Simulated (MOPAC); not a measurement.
## Run report: Si2H3Cl2OF, frequency calculation (part 1 of 3)

Si2H3Cl2OF, SMILES O[SiH](Cl)[SiH](F)Cl, computed with PM7, closed shell, dispersion built in (MOPAC 23.2.5).

The geometry was optimised with PM7.

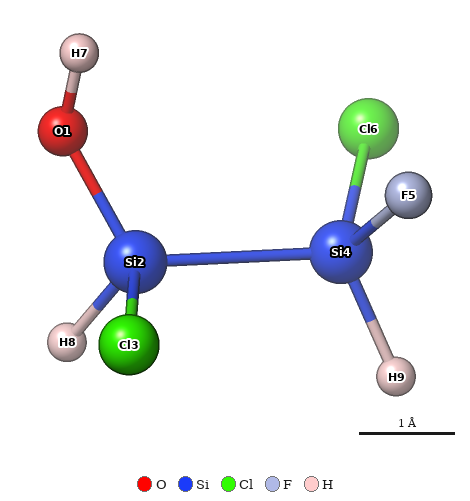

**Figure 1.** The structure as given in the input (ball-and-stick view, seen at a tilt; atoms are numbered from 1 in the order of the input). Bond lengths as drawn: Cl–Si 2.02 to 2.03 Å, F–Si 1.57 Å, H–O 0.97 Å, H–Si 1.47 Å, O–Si 1.57 Å and Si–Si 2.21 Å.

## Input file (input.mop)
```
PM7 THERMO FORCE AUX(PRECISION=6) T=10M THREADS=1
PM7 frequencies

O      0.019536 1    -1.601544 1    -1.138027 1
Si    -0.195031 1    -0.048558 1    -0.988524 1
Cl     1.357305 1     1.003091 1    -1.779414 1
Si    -0.336423 1     0.696807 1     1.091116 1
F      1.112832 1     0.675307 1     1.689474 1
Cl    -1.451659 1    -0.589836 1     2.179606 1
H      0.701791 1    -2.181084 1    -0.768692 1
H     -1.418860 1     0.238278 1    -1.753843 1
H     -0.901611 1     2.053300 1     1.178092 1
```

Run on 1 thread of Arm Neoverse V2, 24 GiB of memory available, shared host.

Launch command:
```bash
mopac input.mop
```

## Output
```
MOPAC v23.2.5
PM7 CALCULATION RESULTS

 *  PM7        - The PM7 Hamiltonian to be used
 *  FORCE      - FORCE CALCULATION SPECIFIED
 *  THREADS=1  - MULTI-THREADING NOT USED
 *  AUX        - OUTPUT AUXILIARY INFORMATION
 *  THERMO     - THERMODYNAMIC QUANTITIES TO BE CALCULATED
PM7 THERMO FORCE AUX(PRECISION=6) T=10M THREADS=1
 PM7 frequencies

   ATOM   CHEMICAL          X               Y               Z
  NUMBER   SYMBOL      (ANGSTROMS)     (ANGSTROMS)     (ANGSTROMS)

     1       O          0.01953600  *  -1.60154400  *  -1.13802700  *
     2      Si         -0.19503100  *  -0.04855800  *  -0.98852400  *
     3      Cl          1.35730500  *   1.00309100  *  -1.77941400  *
     4      Si         -0.33642300  *   0.69680700  *   1.09111600  *
     5       F          1.11283200  *   0.67530700  *   1.68947400  *
     6      Cl         -1.45165900  *  -0.58983600  *   2.17960600  *
     7       H          0.70179100  *  -2.18108400  *  -0.76869200  *
     8       H         -1.41886000  *   0.23827800  *  -1.75384300  *
     9       H         -0.90161100  *   2.05330000  *   1.17809200  *

          CARTESIAN COORDINATES

    NO.       ATOM           X           Y           Z

     1         O          0.0195     -1.6015     -1.1380
     2        Si         -0.1950     -0.0486     -0.9885
     3        Cl          1.3573      1.0031     -1.7794
     4        Si         -0.3364      0.6968      1.0911
     5         F          1.1128      0.6753      1.6895
     6        Cl         -1.4517     -0.5898      2.1796
     7         H          0.7018     -2.1811     -0.7687
     8         H         -1.4189      0.2383     -1.7538
     9         H         -0.9016      2.0533      1.1781

           Empirical Formula: H3 O Si2 Cl2 F  =     9 atoms

      MOLECULAR POINT GROUP   :   C1

      RHF CALCULATION, NO. OF DOUBLY OCCUPIED LEVELS = 19

          HEAT OF FORMATION =    -250.286433 KCALS/MOLE

          CARTESIAN COORDINATE DERIVATIVES

   NUMBER  ATOM         X            Y            Z

     1       O      0.007599     0.013030    -0.001053
     2      Si      0.004673    -0.009409     0.001578
     3      Cl      0.005554     0.002278     0.017940
     4      Si      0.012135    -0.003057    -0.000148
     5       F     -0.009639     0.000405    -0.017928
     6      Cl      0.006541    -0.001143     0.017027
     7       H     -0.015122    -0.001067    -0.003455
     8       H     -0.008482    -0.003839    -0.011455
     9       H     -0.003259     0.002800    -0.002504

 DIPOLE           X         Y         Z       TOTAL
 POINT-CHG.     1.747    -1.648     2.120     3.203
 HYBRID        -1.490     0.937    -1.459     2.286
 SUM            0.257    -0.711     0.660     1.004

          GRADIENT NORM =   0.04570

          MOLECULAR WEIGHT =  165.10

          ROTATIONAL CONSTANTS IN CM(-1)

          A =    0.08748152   B =    0.03055251   C =    0.02529268

           PRINCIPAL MOMENTS OF INERTIA IN UNITS OF 10**(-40)*GRAM-CM**2

          A =      319.9847   B =      916.2177   C =     1106.7530

          ORIENTATION OF MOLECULE IN FORCE CALCULATION

    NO.       ATOM         X         Y         Z

     1          O      -1.8262    0.3253    1.1251
     2         Si      -0.2514    0.3253    1.1251
     3         Cl       0.4991    2.2169    1.1251
     4         Si       0.7003   -0.6234   -0.6341
     5          F       0.5385    0.3680   -1.8381
     6         Cl      -0.3132   -2.3070   -1.1057
     7          H      -2.4556    0.6583    0.4687
     8          H       0.1255   -0.3491    2.3776
     9          H       2.1232   -0.9340   -0.4198

    FIRST DERIVATIVES WILL BE USED IN THE CALCULATION OF SECOND DERIVATIVES

          ESTIMATED TIME TO COMPLETE CALCULATION =        0.42 SECONDS

    FOR POINT-GROUP C1   THERE ARE   1 UNIQUE SYMMETRY FUNCTIONS.

 STEP:   1 TIME =     0.02 SECS, INTEGRAL =      0.02 TIME LEFT:    599.98
 STEP:   2 TIME =     0.02 SECS, INTEGRAL =      0.03 TIME LEFT:    599.96
 STEP:   3 TIME =     0.02 SECS, INTEGRAL =      0.05 TIME LEFT:    599.95
 STEP:   4 TIME =     0.01 SECS, INTEGRAL =      0.05 TIME LEFT:    599.94
 STEP:   5 TIME =     0.02 SECS, INTEGRAL =      0.07 TIME LEFT:    599.92
 STEP:   6 TIME =     0.02 SECS, INTEGRAL =      0.09 TIME LEFT:    599.91
 STEP:   7 TIME =     0.02 SECS, INTEGRAL =      0.10 TIME LEFT:    599.89
 STEP:   8 TIME =     0.01 SECS, INTEGRAL =      0.11 TIME LEFT:    599.88
 STEP:   9 TIME =     0.01 SECS, INTEGRAL =      0.12 TIME LEFT:    599.88
 STEP:  10 TIME =     0.02 SECS, INTEGRAL =      0.13 TIME LEFT:    599.86
 STEP:  11 TIME =     0.02 SECS, INTEGRAL =      0.15 TIME LEFT:    599.84
 STEP:  12 TIME =     0.02 SECS, INTEGRAL =      0.16 TIME LEFT:    599.83
 STEP:  13 TIME =     0.02 SECS, INTEGRAL =      0.18 TIME LEFT:    599.81
 STEP:  14 TIME =     0.02 SECS, INTEGRAL =      0.20 TIME LEFT:    599.80
 STEP:  15 TIME =     0.02 SECS, INTEGRAL =      0.21 TIME LEFT:    599.78
 STEP:  16 TIME =     0.01 SECS, INTEGRAL =      0.22 TIME LEFT:    599.77
 STEP:  17 TIME =     0.02 SECS, INTEGRAL =      0.23 TIME LEFT:    599.76
 STEP:  18 TIME =     0.01 SECS, INTEGRAL =      0.24 TIME LEFT:    599.75
 STEP:  19 TIME =     0.01 SECS, INTEGRAL =      0.25 TIME LEFT:    599.74
 STEP:  20 TIME =     0.02 SECS, INTEGRAL =      0.27 TIME LEFT:    599.73
 STEP:  21 TIME =     0.02 SECS, INTEGRAL =      0.28 TIME LEFT:    599.71
 STEP:  22 TIME =     0.02 SECS, INTEGRAL =      0.30 TIME LEFT:    599.70
 STEP:  23 TIME =     0.01 SECS, INTEGRAL =      0.30 TIME LEFT:    599.69
 STEP:  24 TIME =     0.02 SECS, INTEGRAL =      0.32 TIME LEFT:    599.67
 STEP:  25 TIME =     0.02 SECS, INTEGRAL =      0.34 TIME LEFT:    599.66
 STEP:  26 TIME =     0.02 SECS, INTEGRAL =      0.35 TIME LEFT:    599.64
 STEP:  27 TIME =     0.02 SECS, INTEGRAL =      0.37 TIME LEFT:    599.62

(To convert to Hartree/Bohr^2, multiply by (10^(-21) x N x a0^2)/(4.184 x 627.51) =  0.0642)

           FORCE MATRIX IN MILLIDYNES/ANGSTROM

                  O  1      Si  2      Cl  3      Si  4       F  5      Cl  6
 ------------------------------------------------------------------------------
     O    1   7.164604
    Si    2   4.049114   8.194262
    Cl    3   0.332992   2.614460   3.137147
    Si    4   0.308761   1.229464   0.238166   8.537107
     F    5   0.054406   0.251493   0.041144   5.278035   5.769660
    Cl    6   0.062103   0.215246   0.036413   2.787675   0.326311   3.295970
     H    7   3.535470   0.870965   0.062629   0.069334   0.023383   0.020160
     H    8   0.254485   2.766469   0.219832   0.165058   0.021748   0.018086
     H    9   0.021162   0.168379   0.019878   2.765751   0.306058   0.225142

                  H  7       H  8       H  9
 ------------------------------------------
     H    7   4.193200
     H    8   0.038446   3.007872
     H    9   0.005404   0.008788   3.029150

          HEAT OF FORMATION =    -250.286433 KCALS/MOLE

          ZERO POINT ENERGY      22.760 KCAL/MOL

           NORMAL COORDINATE ANALYSIS (Total motion = 1 Angstrom)

   Root No.       1         2         3         4         5         6         7         8

                 1 A       2 A       3 A       4 A       5 A       6 A       7 A       8 A

                  17.5      75.3     126.0     151.3     219.0     231.9     299.2     354.1

           1    0.0354    0.0501   -0.0045    0.0691    0.0283    0.0234    0.0412   -0.0042
           2   -0.0940   -0.0749    0.0699    0.0209    0.1156    0.1359   -0.0126   -0.0663
           3    0.0749   -0.0797    0.1407   -0.1006    0.0278    0.0061   -0.0926   -0.0200
           4    0.0356    0.0513   -0.0054    0.0719    0.0289    0.0231    0.0427   -0.0036
           5   -0.0119   -0.0007    0.0406    0.0342   -0.0402   -0.0631   -0.0241    0.0042
           6    0.0263   -0.0519   -0.0002    0.0108   -0.0319    0.0440    0.1179   -0.0167
           7   -0.0604   -0.0523   -0.0229   -0.0320   -0.0543   -0.0601   -0.0100    0.0052
           8    0.0253    0.0358    0.0475    0.0770   -0.0166   -0.0412   -0.0021    0.0079
           9   -0.0765    0.1098    0.0511    0.0384   -0.0007   -0.0212   -0.0186   -0.0038
          10    0.0278    0.0413   -0.0442    0.0065   -0.0039    0.0707   -0.1001    0.0018
          11   -0.0296    0.0081   -0.0204   -0.0795   -0.0210    0.0075    0.0474   -0.0051
          12    0.0308   -0.0652   -0.0104    0.0292   -0.0588    0.0249   -0.0064    0.0133
          13    0.1256    0.0466    0.0754   -0.0935    0.0516   -0.0590    0.0540   -0.0086
          14    0.0096   -0.0599   -0.0942   -0.0153    0.1184   -0.0954    0.0103   -0.0106
          15    0.0502   -0.1202   -0.0851    0.0928    0.0484   -0.0419   -0.0583    0.0112
          16   -0.0761   -0.0727    0.0250   -0.0152   -0.0080    0.0030    0.0084    0.0027
          17    0.0511    0.0289   -0.0466   -0.0425   -0.0528    0.0700   -0.0222    0.0106
          18   -0.0347    0.0905   -0.0683   -0.0698    0.0363   -0.0134   -0.0007    0.0005
          19   -0.0025    0.0446   -0.0568    0.1144    0.0441    0.0919    0.1357    0.0031
          20   -0.1505   -0.0700    0.0962    0.0155    0.2439    0.2119    0.1579    0.6792
          21    0.0828   -0.0712    0.2056   -0.1468    0.0783   -0.0233   -0.0962    0.3490
          22    0.1071    0.0628    0.0755    0.0136    0.0347   -0.0411   -0.0466   -0.0003
          23    0.0588   -0.0590   -0.0011    0.0823   -0.1022   -0.0864    0.0178   -0.0577
          24    0.0427   -0.0851   -0.0437    0.0526   -0.0681    0.0459    0.1575   -0.0493
          25    0.0014    0.0351   -0.0585    0.0156   -0.0068    0.0839   -0.1087    0.0029
          26   -0.1294   -0.0374   -0.0233   -0.0944   -0.0630    0.0483    0.0350    0.0047
          27    0.0593   -0.0972    0.1061   -0.0692   -0.0892   -0.0290    0.0802    0.0196

   Root No.       9        10        11        12        13        14        15        16

                 9 A      10 A      11 A      12 A      13 A      14 A      15 A      16 A

                 424.1     562.5     583.4     683.2     697.5     758.1     764.8     804.2

           1   -0.0639    0.0591    0.0226    0.0012    0.0103   -0.0141   -0.0207    0.1567
           2   -0.0134   -0.0128    0.0006    0.0035    0.0031    0.0021    0.0081    0.0241
           3    0.0066   -0.0134   -0.0012    0.0050    0.0015   -0.0055   -0.0183   -0.0506
           4   -0.0525    0.0320    0.0017    0.0001   -0.0009   -0.0021   -0.0164   -0.0850
           5    0.0157    0.2361   -0.0320   -0.0188   -0.0156    0.0004   -0.0075   -0.0124
           6    0.1083    0.0251   -0.0316   -0.0207   -0.0118    0.0027    0.0128    0.0188
           7    0.0172   -0.0631    0.0039   -0.0004   -0.0001    0.0008    0.0019    0.0024
           8    0.0326   -0.1784    0.0103   -0.0036   -0.0015   -0.0010   -0.0023    0.0079
           9   -0.0024    0.0018   -0.0030    0.0060    0.0058    0.0003    0.0022   -0.0009
          10    0.0971    0.0298    0.1062   -0.0078    0.0063   -0.0187    0.0077   -0.0007
          11   -0.0308    0.0069    0.1964    0.0174   -0.0167   -0.0138    0.0061   -0.0040
          12   -0.0795   -0.0043    0.1169    0.0165   -0.0173    0.0157   -0.0038   -0.0036
          13   -0.0023   -0.0036   -0.0060    0.0049   -0.0038    0.0265   -0.0072    0.0016
          14    0.0281    0.0117    0.0170   -0.0034    0.0081   -0.0102    0.0002   -0.0026
          15   -0.0290   -0.0134   -0.0327   -0.0071   -0.0006    0.0088    0.0008    0.0034
          16   -0.0217   -0.0118   -0.1000    0.0059   -0.0071   -0.0029    0.0009    0.0016
          17   -0.0334   -0.0224   -0.1554    0.0000    0.0008    0.0018   -0.0009    0.0025
          18   -0.0063   -0.0083   -0.0486   -0.0002    0.0011   -0.0019    0.0002    0.0007
          19   -0.0083   -0.0363    0.0004   -0.0241   -0.0111    0.0125    0.0357   -0.3426
          20    0.1083    0.0349    0.0315    0.0328    0.0241    0.0127    0.0442   -0.1948
          21    0.0104    0.1238    0.0308    0.0470    0.0364   -0.0284   -0.0606    0.4217
          22   -0.1218    0.0580    0.0111   -0.0456   -0.0079    0.2010    0.6228    0.0659
          23    0.0801    0.2443   -0.0872    0.4010    0.3589    0.0173    0.1313   -0.0457
          24    0.1523    0.0298   -0.0553    0.2203    0.1897   -0.0497   -0.1095   -0.0403
          25    0.1018    0.0249    0.1164   -0.0194    0.0333    0.1648   -0.0478    0.0046
          26   -0.0548   -0.0042    0.2501   -0.2602    0.3388    0.4714   -0.1547   -0.0017
          27   -0.2173   -0.0398    0.0975   -0.2984    0.3260   -0.4571    0.1130   -0.0570

   Root No.      17        18        19        20        21

                17 A      18 A      19 A      20 A      21 A

                 914.7     986.9    2274.1    2282.4    2710.8

           1   -0.0164    0.1066   -0.0004    0.0003   -0.0377
           2    0.0012   -0.0258    0.0002   -0.0000    0.0159
           3   -0.0043    0.0507   -0.0003   -0.0002   -0.0313
           4    0.0125   -0.0784   -0.0078   -0.0019   -0.0035
           5    0.0057    0.0077    0.0133    0.0022    0.0008
           6    0.0045   -0.0131   -0.0245   -0.0024   -0.0025
           7   -0.0012    0.0003    0.0000   -0.0000    0.0002
           8   -0.0043    0.0003    0.0003   -0.0001    0.0003
           9   -0.0000    0.0006   -0.0003   -0.0001   -0.0000
          10   -0.0181   -0.0023    0.0034   -0.0279    0.0003
          11    0.1810    0.0018   -0.0009    0.0061    0.0001
          12   -0.2153   -0.0048   -0.0006   -0.0048    0.0003
          13    0.0428    0.0020    0.0001   -0.0011   -0.0001
          14   -0.2596   -0.0050   -0.0002    0.0004    0.0001
          15    0.3185    0.0062    0.0003   -0.0003   -0.0002
          16   -0.0052    0.0007    0.0001   -0.0004   -0.0001
          17   -0.0081    0.0007    0.0001   -0.0001   -0.0001
          18   -0.0028    0.0003    0.0001   -0.0001   -0.0000
          19   -0.0519    0.5329   -0.0003    0.0029    0.6908
          20   -0.0122    0.1813    0.0041   -0.0003   -0.2877
          21    0.0427   -0.4082   -0.0079    0.0003    0.5613
          22   -0.0571   -0.0491    0.2214    0.0266   -0.0025
          23    0.0579    0.0263   -0.3896   -0.0469   -0.0010
          24    0.0425   -0.0154    0.7297    0.0857    0.0034
          25   -0.0602   -0.0030   -0.0973    0.8308   -0.0029
          26    0.0639   -0.0026    0.0225   -0.1869    0.0000
          27   -0.0458   -0.0304   -0.0139    0.1279   -0.0012

           MASS-WEIGHTED COORDINATE ANALYSIS (NORMAL COORDINATES)

   Root No.       1         2         3         4         5         6         7         8

                 1 A       2 A       3 A       4 A       5 A       6 A       7 A       8 A
```

The MOPAC run behind this (9 atoms in its input) took 0.48 s of wall time on one thread of Arm Neoverse V2. The machine was shared, so the time is rough.
